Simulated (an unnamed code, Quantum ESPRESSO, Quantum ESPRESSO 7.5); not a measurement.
# Complex bands of KTaO3, cubic perovskite type, lattice constant set to 3.851 Å

Aim: how fast states decay in the gap of KTaO3, cubic perovskite type, lattice constant set to 3.851 Å.

Calculated with Quantum ESPRESSO 7.5; plane-wave DFT, LDA, JTH PAW pseudopotentials (cross-check by the unnamed code with PAW datasets).

## 1. The starting structure

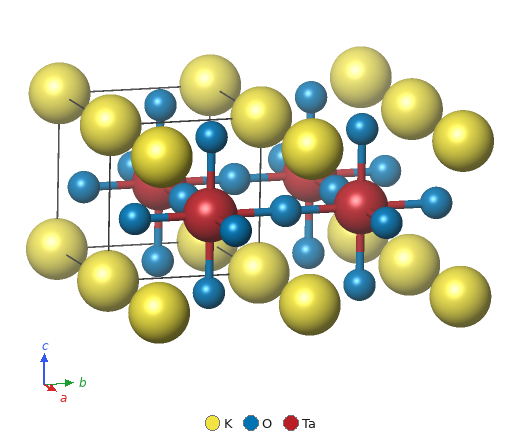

Start, viewed from the side, with the c axis up; potassium yellow, oxygen blue, tantalum red. 2×2×1 cells are drawn. Some periodic images of atoms are drawn too.

As a file:

```cif
data_structure
_symmetry_space_group_name_H-M 'P 1'
_symmetry_Int_Tables_number 1
_cell_length_a 3.8510
_cell_length_b 3.8510
_cell_length_c 3.8510
_cell_angle_alpha 90.000
_cell_angle_beta 90.000
_cell_angle_gamma 90.000
_cell_volume 57.11
loop_
_atom_site_label
_atom_site_type_symbol
_atom_site_fract_x
_atom_site_fract_y
_atom_site_fract_z
_atom_site_occupancy
K1 K 0.00000 0.00000 0.00000 1
O2 O 0.50000 0.50000 0.00000 1
Ta3 Ta 0.50000 0.50000 0.50000 1
O4 O 0.50000 0.00000 0.50000 1
O5 O 0.00000 0.50000 0.50000 1
```

## 2. SCF with pw.x

pwcond needs a cell whose third axis lies along the current and stands perpendicular to the other two.

The input, scf.in:

```
&control
  prefix = 'scf'
  outdir = './out'
  pseudo_dir = './pseudo'
  calculation = 'scf'
  tprnfor = .true.
/
&system
  ibrav = 0
  nat = 5
  ntyp = 3
  ecutwfc = 45
  ecutrho = 360
  occupations = 'fixed'
  nbnd = 24
/
&electrons
  conv_thr = 1e-09
  mixing_beta = 0.6
  electron_maxstep = 120
/
ATOMIC_SPECIES
  K   39.0983  K.LDA_PW-JTH.UPF
  O   15.9990  O.LDA_PW-JTH.UPF
  Ta  180.9479  Ta.LDA_PW-JTH.UPF
CELL_PARAMETERS angstrom
  3.85100000000000 0.00000000000000 0.00000000000000
  0.00000000000000 3.85100000000000 0.00000000000000
  0.00000000000000 0.00000000000000 3.85100000000000
ATOMIC_POSITIONS crystal
  K   0.000000000000 0.000000000000 0.000000000000
  O   0.500000000000 0.500000000000 0.000000000000
  Ta  0.500000000000 0.500000000000 0.500000000000
  O   0.500000000000 0.000000000000 0.500000000000
  O   0.000000000000 0.500000000000 0.500000000000
K_POINTS automatic
  6 6 6 0 0 0
```

Launch:

```
$ OMP_NUM_THREADS=1 mpirun -n 2 pw.x -nk 2 -in scf.in > scf.out
```

Output:

```text
Program PWSCF v.7.5 starts
[citation notice left out]

     Parallel version (MPI & OpenMP), running on       2 processor cores
     Number of MPI processes:                 2
     Threads/MPI process:                     1

     MPI processes distributed on     1 nodes
[...]
Current dimensions of program PWSCF are:
     Max number of different atomic species (ntypx) = 10
     Max number of k-points (npk) =  40000
     Max angular momentum in pseudopotentials (lmaxx) =  4
     file K.LDA_PW-JTH.UPF: wavefunction(s)  3S 4S 3P 4P 0D renormalized
     file O.LDA_PW-JTH.UPF: wavefunction(s)  0S 2P 0P renormalized
     file Ta.LDA_PW-JTH.UPF: wavefunction(s)  5S 6S 5P 6P 5D 0D renormalized
     Message from routine setup:
     using ibrav=0 with symmetry is DISCOURAGED, use correct ibrav instead

     K-points division:     npool     =       2
     Subspace diagonalization in iterative solution of the eigenvalue problem:
     a serial algorithm will be used

     G-vector sticks info
     --------------------
     sticks:   dense  smooth     PW     G-vecs:    dense   smooth      PW
     Sum        1513     757    241                44299    15659    2721

     Using Slab Decomposition

     bravais-lattice index     =            0
     lattice parameter (alat)  =       7.2773  a.u.
     unit-cell volume          =     385.4048 (a.u.)^3
     number of atoms/cell      =            5
     number of atomic types    =            3
     number of electrons       =        40.00
     number of Kohn-Sham states=           24
     kinetic-energy cutoff     =      45.0000  Ry
     charge density cutoff     =     360.0000  Ry
     scf convergence threshold =      1.0E-09
     mixing beta               =       0.6000
     number of iterations used =            8  plain     mixing
     Exchange-correlation= SLA PW NOGX NOGC
                           (   1   4   0   0   0   0   0)

     celldm(1)=   7.277335  celldm(2)=   0.000000  celldm(3)=   0.000000
     celldm(4)=   0.000000  celldm(5)=   0.000000  celldm(6)=   0.000000

     crystal axes: (cart. coord. in units of alat)
               a(1) = (   1.000000   0.000000   0.000000 )
               a(2) = (   0.000000   1.000000   0.000000 )
               a(3) = (   0.000000   0.000000   1.000000 )

     reciprocal axes: (cart. coord. in units 2 pi/alat)
               b(1) = (  1.000000  0.000000  0.000000 )
               b(2) = (  0.000000  1.000000  0.000000 )
               b(3) = (  0.000000  0.000000  1.000000 )

     PseudoPot. # 1 for K  read from file:
     ./pseudo/K.LDA_PW-JTH.UPF
     Pseudo is Projector augmented-wave + core cor, Zval =  9.0
     Generated using ATOMPAW code
     Shape of augmentation charge: SINC**2
     Using radial grid of 1013 points,  5 beta functions with:
                l(1) =   0
                l(2) =   0
                l(3) =   1
                l(4) =   1
                l(5) =   2
     Q(r) pseudized with 0 coefficients

     PseudoPot. # 2 for O  read from file:
     ./pseudo/O.LDA_PW-JTH.UPF
     Pseudo is Projector augmented-wave + core cor, Zval =  6.0
     Generated using ATOMPAW code
     Shape of augmentation charge: SINC**2
     Using radial grid of  943 points,  4 beta functions with:
                l(1) =   0
                l(2) =   0
                l(3) =   1
                l(4) =   1
     Q(r) pseudized with 0 coefficients

     PseudoPot. # 3 for Ta read from file:
     ./pseudo/Ta.LDA_PW-JTH.UPF
     Pseudo is Projector augmented-wave + core cor, Zval = 13.0
     Generated using ATOMPAW code
     Shape of augmentation charge: SINC**2
     Using radial grid of 1120 points,  6 beta functions with:
                l(1) =   0
                l(2) =   0
                l(3) =   1
                l(4) =   1
                l(5) =   2
                l(6) =   2
     Q(r) pseudized with 0 coefficients

     atomic species   valence    mass     pseudopotential
     K                 9.00    39.09830     K ( 1.00)
     O                 6.00    15.99900     O ( 1.00)
     Ta               13.00   180.94790     Ta( 1.00)

     48 Sym. Ops., with inversion, found

   Cartesian axes

     site n.     atom                  positions (alat units)
         1        K      tau(   1) = (   0.0000000   0.0000000   0.0000000  )
         2        O      tau(   2) = (   0.5000000   0.5000000   0.0000000  )
         3        Ta     tau(   3) = (   0.5000000   0.5000000   0.5000000  )
         4        O      tau(   4) = (   0.5000000   0.0000000   0.5000000  )
         5        O      tau(   5) = (   0.0000000   0.5000000   0.5000000  )

     number of k points=    20
                       cart. coord. in units 2pi/alat
        k(    1) = (   0.0000000   0.0000000   0.0000000), wk =   0.0092593
        k(    2) = (   0.0000000   0.0000000   0.1666667), wk =   0.0555556
        k(    3) = (   0.0000000   0.0000000   0.3333333), wk =   0.0555556
        k(    4) = (   0.0000000   0.0000000  -0.5000000), wk =   0.0277778
        k(    5) = (   0.0000000   0.1666667   0.1666667), wk =   0.1111111
        k(    6) = (   0.0000000   0.1666667   0.3333333), wk =   0.2222222
        k(    7) = (   0.0000000   0.1666667  -0.5000000), wk =   0.1111111
        k(    8) = (   0.0000000   0.3333333   0.3333333), wk =   0.1111111
        k(    9) = (   0.0000000   0.3333333  -0.5000000), wk =   0.1111111
        k(   10) = (   0.0000000  -0.5000000  -0.5000000), wk =   0.0277778
[...]
k(   20) = (  -0.5000000  -0.5000000  -0.5000000), wk =   0.0092593

     Dense  grid:    44299 G-vectors     FFT dimensions: (  45,  45,  45)

     Smooth grid:    15659 G-vectors     FFT dimensions: (  32,  32,  32)

     Estimated max dynamical RAM per process >     106.87 MB

     Estimated total dynamical RAM >     202.93 MB

     Check: negative core charge=   -0.000003

     Initial potential from superposition of free atoms

     starting charge      39.9836, renormalised to      40.0000
     Starting wfcs are   55 randomized atomic wfcs
     Checking if some PAW data can be deallocated...

     total cpu time spent up to now is        1.9 secs

     per-process dynamical memory:    48.5 Mb

     Self-consistent Calculation

     iteration #  1     ecut=    45.00 Ry     beta= 0.60
     Davidson diagonalization with overlap
     ethr =  1.00E-02,  avg # of iterations =  2.5

     total cpu time spent up to now is        2.4 secs

     total energy              =    -940.65409587 Ry
     estimated scf accuracy    <       1.62604890 Ry

     iteration #  2     ecut=    45.00 Ry     beta= 0.60
[...]
total energy              =    -940.97498955 Ry
     estimated scf accuracy    <       2.04065417 Ry

     iteration #  3     ecut=    45.00 Ry     beta= 0.60
[...]
total energy              =    -941.41190755 Ry
     estimated scf accuracy    <       0.02466304 Ry

     iteration #  4     ecut=    45.00 Ry     beta= 0.60
[...]
total energy              =    -941.41102370 Ry
     estimated scf accuracy    <       0.01315303 Ry

     iteration #  5     ecut=    45.00 Ry     beta= 0.60
[...]
total energy              =    -941.41481542 Ry
     estimated scf accuracy    <       0.00341281 Ry

     iteration #  6     ecut=    45.00 Ry     beta= 0.60
[...]
total energy              =    -941.41479018 Ry
     estimated scf accuracy    <       0.00054697 Ry

     iteration #  7     ecut=    45.00 Ry     beta= 0.60
[...]
total energy              =    -941.41501614 Ry
     estimated scf accuracy    <       0.00009396 Ry

     iteration #  8     ecut=    45.00 Ry     beta= 0.60
[...]
total energy              =    -941.41497163 Ry
     estimated scf accuracy    <       0.00008602 Ry

     iteration #  9     ecut=    45.00 Ry     beta= 0.60
[...]
total energy              =    -941.41499415 Ry
     estimated scf accuracy    <       0.00000233 Ry

     iteration # 10     ecut=    45.00 Ry     beta= 0.60
[...]
total energy              =    -941.41499429 Ry
     estimated scf accuracy    <       0.00000158 Ry

     iteration # 11     ecut=    45.00 Ry     beta= 0.60
[...]
total energy              =    -941.41499423 Ry
     estimated scf accuracy    <       0.00000031 Ry

     iteration # 12     ecut=    45.00 Ry     beta= 0.60
[...]
total energy              =    -941.41499436 Ry
     estimated scf accuracy    <       0.00000005 Ry

     iteration # 13     ecut=    45.00 Ry     beta= 0.60
[...]
total energy              =    -941.41499436 Ry
     estimated scf accuracy    <       0.00000002 Ry

     iteration # 14     ecut=    45.00 Ry     beta= 0.60
[...]
End of self-consistent calculation

          k = 0.0000 0.0000 0.0000 (  1935 PWs)   bands (ev):

   -57.0721 -23.7453 -23.7453 -23.7453 -16.9877  -7.7846  -7.0435  -7.0435
    -0.7795  -0.7795  -0.7795   7.5065   7.5065   7.5065   8.6094   8.6094
     8.6094   9.3137   9.3137   9.3137  12.0892  12.0892  12.0892  17.1045

          k = 0.0000 0.0000 0.1667 (  1975 PWs)   bands (ev):

   -57.0718 -23.7835 -23.7438 -23.7438 -16.9734  -7.7210  -7.0350  -6.8228
    -0.7659  -0.7659  -0.7161   6.7971   7.4194   7.4194   8.1745   8.1745
     8.4489   8.4789   9.1872   9.1872  12.1411  13.0364  13.0364  17.6165

          k = 0.0000 0.0000 0.3333 (  1964 PWs)   bands (ev):

   -57.0711 -23.8583 -23.7407 -23.7407 -16.9452  -7.7286  -7.0178  -6.1486
    -0.7385  -0.7385  -0.5876   4.9760   7.1609   7.1609   7.6236   7.6236
     7.7093   8.1533   9.0949   9.0949  12.2496  14.6777  14.6777  17.9463

          k = 0.0000 0.0000-0.5000 (  1984 PWs)   bands (ev):

   -57.0708 -23.8951 -23.7391 -23.7391 -16.9311  -7.7588  -7.0091  -5.7148
    -0.7249  -0.7249  -0.5225   4.0224   6.9800   6.9800   7.4594   7.4728
     7.4728   8.0159   9.0652   9.0652  12.3064  15.5181  15.5181  17.9534

          k = 0.0000 0.1667 0.1667 (  1949 PWs)   bands (ev):

   -57.0715 -23.7825 -23.7809 -23.7422 -16.9614  -7.6116  -6.8881  -6.7757
    -0.7831  -0.7486  -0.6591   6.5964   6.8462   7.3275   7.4138   7.8662
     8.3695   8.5626   8.8617   8.9528  12.9872  13.1631  13.6224  18.0021

          k = 0.0000 0.1667 0.3333 (  1957 PWs)   bands (ev):

   -57.0708 -23.8562 -23.7782 -23.7391 -16.9374  -7.5627  -6.8398  -6.1707
    -0.7602  -0.7139  -0.6007   4.9662   6.2128   6.9214   7.0620   7.3890
     7.9959   8.4802   8.7997   8.8357  13.1561  14.7062  14.9616  18.4874

[...]
highest occupied, lowest unoccupied level (ev):     9.8660   12.0892

!    total energy              =    -941.41499436 Ry
     total all-electron energy =      -941.414994 Ry
     estimated scf accuracy    <          2.9E-10 Ry

     The total energy is the sum of the following terms:
     one-electron contribution =     -55.50063828 Ry
     hartree contribution      =      55.22744768 Ry
     xc contribution           =     -56.71895677 Ry
     ewald contribution        =    -214.75765437 Ry
     one-center paw contrib.   =    -669.66519262 Ry

     convergence has been achieved in  14 iterations

     Forces acting on atoms (cartesian axes, Ry/au):

     atom    1 type  1   force =     0.00000000    0.00000000    0.00000000
     atom    2 type  2   force =     0.00000000    0.00000000    0.00000000
     atom    3 type  3   force =     0.00000000    0.00000000    0.00000000
     atom    4 type  2   force =     0.00000000    0.00000000    0.00000000
     atom    5 type  2   force =     0.00000000    0.00000000    0.00000000

     Total force =     0.000000     Total SCF correction =     0.000000

[...]
=------------------------------------------------------------------------------=
   JOB DONE.
=------------------------------------------------------------------------------=
```

Elapsed: 12 s, on 2 MPI ranks of Intel Xeon Platinum 8488C (Sapphire Rapids), shared host; peak memory 0.25 GiB.

This step gave:

```
free energy                          : -12808.6035 eV
valence top, on the run's zero       : 9.866 eV
conduction bottom, on the run's zero : 12.09 eV
gap by band count                    : 2.223 eV
```

The program's own clock; routines nest. Time by routine:

```tsv
routine	wall time (s)	calls
PWSCF	10.71	1
electrons	8.67	1
c_bands	4.46	14
cegterg	3.97	140
h_psi	2.91	606
vloc_psi	2.36	606
fftw	2.33	20758
sum_band	2.08	14
init_run	1.62	1
newd	1.4	15
PAW_pot	0.74	15
hinit0	0.53	1
potinit	0.48	1
wfcinit	0.47	1
```

The run needed 14 iterations to bring the estimated error under 1e-09 Ry.

(Continued in part 2 of 3.)

[Logs are printed without paths, hosts, clocks, repeated set-up lines and the standing remarks that a program may print on its own settings, such as how far it seeks lower states.]

[Hosts, paths, dates, database ids (printed as entryN), source tags and the programs' standing remarks are cut or masked in the printed files.]

[Maps of the electrostatic potential energy from the unnamed code leave out the sawtooth potential of an applied field or a dipole correction, so their vacuum need not be flat; planar profiles and work functions include it.]
